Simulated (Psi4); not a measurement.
# KBr (SMILES [K][Br]): wB97M-V/6-31G(d) (spherical functions, sweep point 6)

Aim: the vertical electron affinity of KBr at wB97M-V/6-31G* (spherical functions, sweep point 6), from 2 runs. 

The calculation is run with Psi4 1.11.

4 further runs of the same task are left out: 4 set aside as unsound or not needed.

**1. The structure to begin with**

The species is KBr (2 atoms), meant as a singlet with charge 0. SMILES: `[K][Br]`. Geometry: relaxed at PBE0-D4/def2-TZVP.

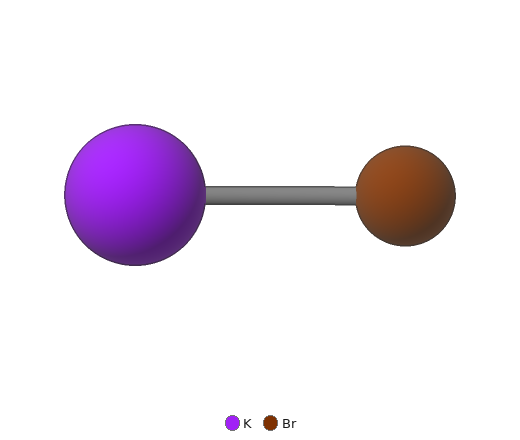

Viewed from a chosen angle; potassium purple, bromine brown.

**2. The energy at wB97M-V/6-31G(d) (spherical functions, sweep point 6)**

calc.inp

```
memory 1600 MB

molecule {
  0 1
  K      1.227000    -0.459700     0.613400
  Br    -1.197500     0.399500    -0.609300
  symmetry c1
}

set basis 6-31G*
set reference rks
set puream true
set scf_type pk
set dft_radial_points 99
set dft_spherical_points 590
set d_convergence 1e-08
set e_convergence 1e-08

result = energy('wb97m-v')
```

The run is started by

```sh
psi4 -i calc.inp -o calc.out -n 1
```

calc.out, shortened:

```text
[...]
  Running in c1 symmetry.
[...]
  Nuclear repulsion =  123.558984027660927
[...]
  Multiplicity = 1
[...]
  Nalpha       = 27
  Nbeta        = 27
[...]
    Number of basis functions: 54
[...]
   @RKS iter   1: -3173.28750879379595   -1.58815e+00   2.63970e-02 ADIIS/DIIS
[...]
   @RKS iter  10: -3173.64641925689739   -7.27596e-12   3.81951e-09 DIIS
[...]
    Orbital Energies [Eh]
    ---------------------
    Doubly Occupied:
       1A   -483.342582     2A   -130.174288     3A    -62.691133
       4A    -56.379830     5A    -56.379694     6A    -56.379694
       7A    -13.436390     8A    -10.713875     9A    -10.713875
      10A    -10.713200    11A     -8.773766    12A     -6.552361
      13A     -6.551316    14A     -6.551316    15A     -2.614366
      16A     -2.614025    17A     -2.614025    18A     -2.613173
      19A     -2.613163    20A     -1.535360    21A     -0.883790
      22A     -0.883790    23A     -0.882296    24A     -0.747649
      25A     -0.295576    26A     -0.285413    27A     -0.285413
[...]
  @RKS Final Energy: -3173.64641925689739
   => Energetics <=
    Nuclear Repulsion Energy =            123.5589840276609266
    One-Electron Energy =               -4656.7591674558552768
    Two-Electron Energy =                1458.4258057192118940
    DFT Exchange-Correlation Energy =     -99.0995745432992265
    Empirical Dispersion Energy =           0.0000000000000000
    VV10 Nonlocal Energy =                  0.2275329953844437
    Total Energy =                      -3173.6464192568973885
[...]
 Multipole Moments:
 ------------------------------------------------------------------------------------
     Multipole            Electronic (a.u.)      Nuclear  (a.u.)        Total (a.u.)
 ------------------------------------------------------------------------------------
 L = 1.  Multiply by 2.5417464519 to convert [e a0] to [Debye]
 Dipole X            :          0.0000000            0.0000000            0.0000000
 Dipole Y            :          0.0000000            0.0000000            0.0000000
 Dipole Z            :         -1.7902017            6.1963981            4.4061963
 Magnitude           :                                                    4.4061963
[...]
```

Wall time 8.7 s (1 thread of Intel Xeon 6975P-C (Granite Rapids), shared host); peak memory 0.54 GiB.

**3. The doublet anion at the same level**

job.dat

```
memory 1600 mb

molecule {
  -1 2
  K      1.227000    -0.459700     0.613400
  Br    -1.197500     0.399500    -0.609300
  units angstrom
  symmetry c1
}

set basis 6-31G*
set reference uks
set puream true
set scf_type pk
set dft_radial_points 99
set dft_spherical_points 590
set d_convergence 1e-08
set e_convergence 1e-08
set maxiter 150

energy('wb97m-v')
print_variables()
```

The run is started by

```sh
psi4 job.dat job.out -n 1
```

job.out, shortened:

```text
[...]
  Running in c1 symmetry.
[...]
  Nuclear repulsion =  123.558984027660927
[...]
  Multiplicity = 2
[...]
  Nalpha       = 28
  Nbeta        = 27
[...]
    Number of basis functions: 54
[...]
   @UKS iter   1: -3173.29386522115192   -1.59451e+00   2.64469e-02 ADIIS/DIIS
[...]
   @UKS iter  11: -3173.66100783172033   -1.00044e-11   5.79011e-09 DIIS
[...]
   @S^2 Observed:                7.503707976E-01
[...]
    Orbital Energies [Eh]
    ---------------------
    Alpha Occupied:
       1A   -483.224109     2A   -129.988205     3A    -62.572589
       4A    -56.261216     5A    -56.261216     6A    -56.261207
       7A    -13.251984     8A    -10.529276     9A    -10.529276
      10A    -10.528518    11A     -8.655152    12A     -6.433348
      13A     -6.432910    14A     -6.432910    15A     -2.495439
      16A     -2.495257    17A     -2.495257    18A     -2.494882
      19A     -2.494872    20A     -1.355069    21A     -0.706223
      22A     -0.704627    23A     -0.704627    24A     -0.627194
      25A     -0.177435    26A     -0.168733    27A     -0.168733
      28A     -0.003552
    Alpha Virtual:
[...]
  @UKS Final Energy: -3173.66100783172033
   => Energetics <=
    Nuclear Repulsion Energy =            123.5589840276609266
    One-Electron Energy =               -4664.3242519426821673
    Two-Electron Energy =                1465.9954223588210880
    DFT Exchange-Correlation Energy =     -99.1211017393145539
    Empirical Dispersion Energy =           0.0000000000000000
    VV10 Nonlocal Energy =                  0.2299394637944302
    Total Energy =                      -3173.6610078317203261
[...]
 Multipole Moments:
 ------------------------------------------------------------------------------------
     Multipole            Electronic (a.u.)      Nuclear  (a.u.)        Total (a.u.)
 ------------------------------------------------------------------------------------
 L = 1.  Multiply by 2.5417464519 to convert [e a0] to [Debye]
 Dipole X            :         -0.0000000            0.0000000           -0.0000000
 Dipole Y            :         -0.0000000            0.0000000           -0.0000000
 Dipole Z            :         -7.7515819            6.1963981           -1.5551839
 Magnitude           :                                                    1.5551839
[...]
```

Run time: 12 s. Hardware: 1 thread of Intel Xeon 6975P-C (Granite Rapids), shared host; peak memory 0.54 GiB.

**4. Summary of results**

Level: wB97M-V/6-31G* (spherical functions, sweep point 6).

| quantity | value |
| --- | --- |
| singlet KBr: total energy | -3173.64642 Eh |
| singlet KBr: dipole moment | 11.20 D |
| singlet KBr: HOMO energy | -7.77 eV |
| singlet KBr: LUMO energy | -1.02 eV |
| singlet KBr: HOMO–LUMO gap | 6.74 eV |
| doublet anion: total energy | -3173.66101 Eh |
| doublet anion: HOMO energy (highest over α and β) | -0.10 eV |
| doublet anion: LUMO energy (lowest over α and β) | 2.98 eV |
| doublet anion: ⟨S²⟩ | 0.750 |
| vertical electron affinity (to the doublet anion) | 0.397 eV |

What this shows: At fixed nuclei the extra electron is bound by 0.40 eV (9.2 kcal/mol). The basis has no diffuse functions, so the error can be as large as this value.
